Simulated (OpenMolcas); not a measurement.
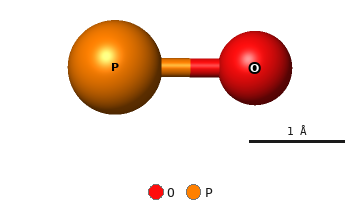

Fig. 1: The structure as given in the input (ball-and-stick view, seen at a tilt).

## Geometry relaxation of PO (part 1 of 2)

PO (Phosphorus monoxide), multiplicity 2, computed with CASSCF/ANO-RCC-VDZP, DKH2 (OpenMolcas 26.06).

The run did not end well. The geometry comes from this level: PBE0-D4/def2-TZVP.

The input:
```
>>> EXPORT MOLCAS_PRINT=2
&GATEWAY
XBAS
O.ANO-RCC-VDZP
P.ANO-RCC-VDZP
End of Basis
ZMAT
O1
P2 1 1.47399
End of ZMAT
>>> COPY $CurrDir/step2.RasOrb $Project.RasOrb
>>> EXPORT MOLCAS_MAXITER=40
>>> Do While
&SEWARD
Relativistic=R02E00
&RASSCF
FileOrb=$Project.RasOrb
Spin=2
Nactel=9 0 0
Inactive=7
Ras2=8
OrbListing=Nothing
OrbAppear=Compact
&SLAPAF
>>> EndDo
```

Machine: 1 thread of Arm Neoverse V1, 24 GiB of memory available, shared host.

Command:
```bash
export MOLCAS_MEM=1860
pymolcas step7.inp > step7.log
```

Log:
```
--- Start Module: gateway ---

                                              &GATEWAY

                       available to each process: 1.9 GB of memory, 1 thread

++    Symmetry information:
      ---------------------

                    Character Table for C1

                             E
                    a        1  x, y, xy, Rz, z, xz, Ry, yz, Rx, I
--

++    Basis set information:
      ----------------------

      Basis set label: O.ANO-RCC...3S2P1D.

      Electronic valence basis set:
      ------------------
      Associated Effective Charge   8.000000 au
      Associated Actual Charge      8.000000 au
      Nuclear Model: Point charge

      Shell  nPrim  nBasis  Cartesian Spherical Contaminant
         s      14       3        X
         p       9       2        X
         d       4       1                 X

      Basis set label: P.ANO-RCC...4S3P1D.

      Electronic valence basis set:
      ------------------
      Associated Effective Charge  15.000000 au
      Associated Actual Charge     15.000000 au
      Nuclear Model: Point charge

      Shell  nPrim  nBasis  Cartesian Spherical Contaminant
         s      17       4        X
         p      12       3        X
         d       5       1                 X
--

++    Molecular structure info:
      -------------------------

                    ************************************************
                    **** Cartesian Coordinates / bohr, angstrom ****
                    ************************************************

     Center  Label                x              y              z                     x              y              z
        1      O1               0.000000       0.000000       0.000000              0.000000       0.000000       0.000000
        2      P2               0.000000       0.000000       2.785437              0.000000       0.000000       1.473990
--

            Nuclear Potential Energy             43.08120494 au

--- Stop Module: gateway /rc=_RC_ALL_IS_WELL_ ---

>>> COPY step2.RasOrb step7.RasOrb

>>> EXPORT MOLCAS_MAXITER = 40

--- Start Module: seward ---

                                              &SEWARD

                       available to each process: 1.9 GB of memory, 1 thread

               SEWARD will generate:
                  Multipole Moment integrals up to order  2
                  Kinetic Energy integrals
                  Nuclear Attraction integrals (point charge)
                  One-Electron Hamiltonian integrals
                  Velocity integrals
                  Relativistic Douglas-Kroll-Hess integrals:
                    - Parametrization         : EXP
                    - DKH order of Hamiltonian: 2
                    - DKH order of Properties : 0
                         - multipole moment operators
                         - electric potential operators
                         - contact operators
                  Orbital angular momentum around (  0.0000   0.0000   1.8369 )
                  Velocity quadrupole around (  0.0000   0.0000   1.8369 )
                  Atomic mean-field integrals
                  Two-Electron Repulsion integrals

                   Integrals are discarded if absolute value <: 1.00E-14
                   Integral cutoff threshold is set to       <: 1.00E-16

            Nuclear Potential Energy             43.08120494 au

      Basis set specifications :
      Symmetry species         a
      Basis functions           32

--- Stop Module: seward /rc=_RC_ALL_IS_WELL_ ---
--- Module seward spent 1 second ---

--- Start Module: rasscf ---

                                              &RASSCF

                       available to each process: 1.9 GB of memory, 1 thread

      Header of the ONEINT file:
      --------------------------

      OrdInt status: non-squared

      Cartesian coordinates in angstrom:
      -----------------------------------------------------
      No.  Label        X            Y            Z
      -----------------------------------------------------
       1   O1         0.00000000   0.00000000   0.00000000
       2   P2         0.00000000   0.00000000   1.47399000
      -----------------------------------------------------
      Nuclear repulsion energy =   43.08120494

++    Wave function specifications:
      -----------------------------

      Number of closed shell electrons          14
      Number of electrons in active shells       9
      Max number of holes in RAS1 space          0
      Max nr of electrons in RAS3 space          0
      Number of inactive orbitals                7
      Number of active orbitals                  8
      Number of secondary orbitals              17
      Spin quantum number                      0.5
      State symmetry                             1
--

++    Orbital specifications:
      -----------------------

      Symmetry species                           1
                                                 a
      Frozen orbitals                            0
      Inactive orbitals                          7
      Active orbitals                            8
      RAS1 orbitals                              0
      RAS2 orbitals                              8
      RAS3 orbitals                              0
      Secondary orbitals                        17
      Deleted orbitals                           0
      Number of basis functions                 32
--

++    CI expansion specifications:
      ----------------------------

      Number of CSFs                          2352
      Number of determinants                  3920
      Number of root(s) required                 1
      Root chosen for geometry opt.              1
      CI root used                               1

      highest root included in the CI            1
      max. size of the explicit Hamiltonian    200
--

++    Optimization specifications:
      ----------------------------

      RASSCF algorithm: Conventional
      Maximum number of macro iterations       200
      Maximum number of SX iterations          100
      Threshold for RASSCF energy            1.000E-08
      Threshold for max MO rotation          1.000E-01
      Threshold for max BLB element          1.000E-04
      Level shift parameter                  5.000E-01
      Make Quasi-Newton update
--

      The MO-coefficients are taken from the file:
      step7.RasOrb
      Title: RASSCF average (pseudo-natural) orbitals

      Total molecular charge    0.00

      ************************************************************************************************************************
      *                                            Wave function control section                                             *
      ************************************************************************************************************************

                                         RASSCF iterations: Energy and convergence statistics
                                         ----------------------------------------------------

          iter iter root      energy       change     param      element    value   shift minimum  type update hh:mm:ss
 Nr of preliminary CI iterations:   5
        1   1  101    1  -416.55344886    0.00E+00   1.48E-01*  13  23 1 -2.96E-02*  0.02   0.00    SX    NO    0:00:00
        2   4   13    1  -416.56812057   -1.47E-02* -7.47E-02   12  22 1 -1.30E-02*  0.02   0.00    SX    NO    0:00:00
        3   3   14    1  -416.57121557   -3.10E-03*  6.68E-02   12  22 1 -7.37E-03*  0.02   0.00    SX    NO    0:00:00
        4   4   13    1  -416.57236414   -1.15E-03*  5.87E-02   11  22 1  4.46E-03*  0.02   0.00    SX    NO    0:00:00
        5   4   12    1  -416.57291715   -5.53E-04*  7.01E-02   11  22 1  3.09E-03*  0.02   2.50    LS   YES    0:00:00
        6   4   11    1  -416.57335239   -4.35E-04*  6.55E-02   11  22 1  1.69E-03*  0.02   2.15    LS   YES    0:00:00
        7   4   11    1  -416.57353394   -1.82E-04*  5.47E-02   11  25 1  1.88E-03*  0.02   1.30    QN   YES    0:00:00
        8   4   11    1  -416.57368991   -1.56E-04*  6.65E-02   12  22 1  1.39E-03*  0.02   2.50    LS   YES    0:00:00
        9   5   11    1  -416.57379607   -1.06E-04*  5.11E-02   11  22 1 -2.73E-03*  0.02   1.56    QN   YES    0:00:00
       10   5   11    1  -416.57390457   -1.08E-04*  4.05E-02   11  22 1 -2.63E-03*  0.02   1.90    LS   YES    0:00:00
       11   5   11    1  -416.57393575   -3.12E-05*  6.11E-03   11  22 1 -2.55E-03*  0.02   1.14    QN   YES    0:00:00
       12   4   10    1  -416.57396133   -2.56E-05*  3.62E-03   11  25 1 -8.83E-04*  0.02   1.60    LS   YES    0:00:00
       13   4   10    1  -416.57396513   -3.80E-06*  6.40E-03   11  25 1 -4.08E-04*  0.02   0.95    QN   YES    0:00:00
       14   5   10    1  -416.57396860   -3.48E-06*  2.58E-02    7  27 1 -3.85E-04*  0.02   2.50    QN   YES    0:00:00
       15   7   11    1  -416.57399351   -2.49E-05*  3.36E-02   11  25 1  1.39E-03*  0.02   2.50    LS   YES    0:00:00
       16   6   12    1  -416.57404629   -5.28E-05*  4.20E-02   11  25 1  3.25E-03*  0.02   2.50    LS   YES    0:00:00
       17   6   12    1  -416.57414269   -9.64E-05*  5.15E-02   11  25 1  5.58E-03*  0.02   2.50    QN   YES    0:00:00
       18   6   12    1  -416.57395470    1.88E-04*  4.57E-02   11  25 1  3.76E-03*  0.02  -0.50    LS   YES    0:00:00
       19   6   12    1  -416.57411406   -1.59E-04*  5.56E-02   11  25 1  5.37E-03*  0.02   2.50    LS   YES    0:00:00
       20   6   12    1  -416.57446657   -3.53E-04*  1.16E-01*  11  25 1  7.37E-03*  0.02   2.50    QN   YES    0:00:00
       21   6   11    1  -416.57405336    4.13E-04*  2.40E-01*   7  27 1 -1.81E-03*  0.02  -0.50    QN   YES    0:00:00
       22   6   14    1  -416.57466862   -6.15E-04*  4.55E-02   11  25 1  1.53E-02*  0.03   1.28    QN   YES    0:00:00
       23   5   14    1  -416.57430584    3.63E-04*  2.50E-01*  11  25 1  1.48E-02*  0.03  -0.50    QN   YES    0:00:00
       24   6   58    1  -416.57600971   -1.70E-03*  2.27E-01*  11  25 1  2.22E-02*  0.03   1.28    QN   YES    0:00:00
       25   5   11    1  -416.57800388   -1.99E-03*  1.64E-01*   9  26 1 -2.71E-02*  0.03   1.36    QN   YES    0:00:00
       26   5   22    1  -416.57943596   -1.43E-03*  9.27E-02    9  26 1 -2.56E-02*  0.03   1.12    QN   YES    0:00:00
       27   5   16    1  -416.58068689   -1.25E-03*  1.36E-01*   9  26 1 -2.65E-02*  0.03   2.50    SX   YES    0:00:00
       28   5   22    1  -416.58908020   -8.39E-03* -2.58E-01*   9  26 1 -1.63E-02*  0.03   2.44    QN   YES    0:00:00
       29   5   15    1  -416.59478540   -5.71E-03*  6.89E-02    9  24 1  7.70E-03*  0.03   1.16    QN   YES    0:00:00
       30   4   13    1  -416.59625294   -1.47E-03* -1.80E-02    8  23 1 -3.90E-03*  0.03   1.19    QN   YES    0:00:00
       31   3   13    1  -416.59637545   -1.23E-04*  2.17E-02   10  23 1  1.87E-03*  0.03   1.20    QN   YES    0:00:00
       32   4   12    1  -416.59639673   -2.13E-05*  9.33E-03    9  21 1  8.11E-04*  0.03   0.77    QN   YES    0:00:00
       33   4   12    1  -416.59640496   -8.23E-06*  1.62E-03    7  27 1  4.01E-04*  0.03   1.04    QN   YES    0:00:00
       34   3   11    1  -416.59640596   -1.00E-06*  2.23E-03    7  14 1 -8.90E-05   0.03   1.53    QN   YES    0:00:00
       35   4   10    1  -416.59640650   -5.39E-07* -1.10E-03    7  27 1 -1.11E-04*  0.03   1.38    QN   YES    0:00:00
       36   3   10    1  -416.59640667   -1.69E-07*  6.72E-04    7  27 1 -8.72E-05   0.03   1.50    QN   YES    0:00:00
       37   3    9    1  -416.59640673   -5.93E-08*  5.38E-04    7  27 1 -3.51E-05   0.03   1.37    QN   YES    0:00:00
       38   3    8    1  -416.59640675   -1.60E-08* -4.78E-04   13  21 1 -1.09E-05   0.03   1.37    QN   YES    0:00:00
       39   3    8    1  -416.59640675   -4.89E-09  -3.15E-04    7  27 1  9.23E-06   0.03   1.36    QN   YES    0:00:00
      Convergence after 39 iterations
       40   1    8    1  -416.59640675   -1.09E-09  -3.15E-04   13  21 1  6.01E-06   0.03   1.36    QN   YES    0:00:00
```

Cost: the OpenMolcas run behind this (2 atoms in its input) lasted 7.2 s of wall time on one thread of Arm Neoverse V1. The machine was shared with other jobs, which can slow a run.
